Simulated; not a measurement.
# Stretching a chain: linear Au chain

Runs of a linear Au chain, by PBE; each point is a run of its own. Spin–orbit coupling is left out.

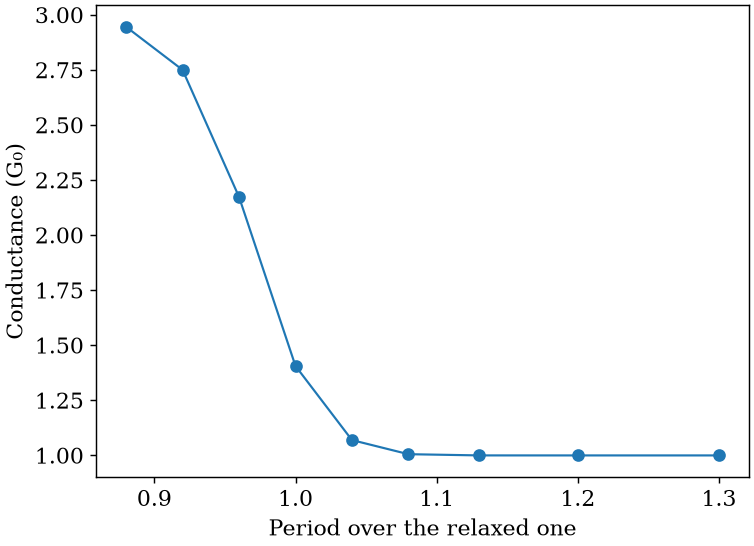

At the relaxed period the conductance is 1.41 G₀; squeezed to 0.88 of it the chain has 2.95 and drawn out to 1.30 it has 1.000. Single conductances are uncertain: the largest of the program's own error estimates, for resonances and band edges, reaches 31 %, and others add to it. The atoms stay evenly spaced along the axis here, where a real chain might bend, pair up or break. The values count the open channels of a perfect chain, without contacts. Thermal smearing keeps some of them from being whole numbers.

| Period over the relaxed one | Conductance (G₀) |
| --- | --- |
| 0.88 | 2.9 |
| 0.92 | 2.8 |
| 0.96 | 2.2 |
| 1 | 1.4 |
| 1.04 | 1.1 |
| 1.08 | 1.0 |
| 1.13 | 1.0 |
| 1.2 | 1.00 |
| 1.3 | 1.00 |

Values given without a source come from calculations.

Measured cost of this study's runs, whether or not they are used above (SCF and transmission, PBE, spin-polarised, Au, 1 atom, cutoff 420 eV), all on 4 threads of Arm Neoverse V2, shared host:

| k-mesh | wall time |
| --- | --- |
| 1×1×36 | 14 s |
| 1×1×34 | 15 s |
| 1×1×33 | 25 s |
| 1×1×31 | 18 s |
| 1×1×30 | 16 s |
| 1×1×29 | 15 s |
| 1×1×28 | 11 s |
| 1×1×26 | 12 s |
| 1×1×24 | 15 s |
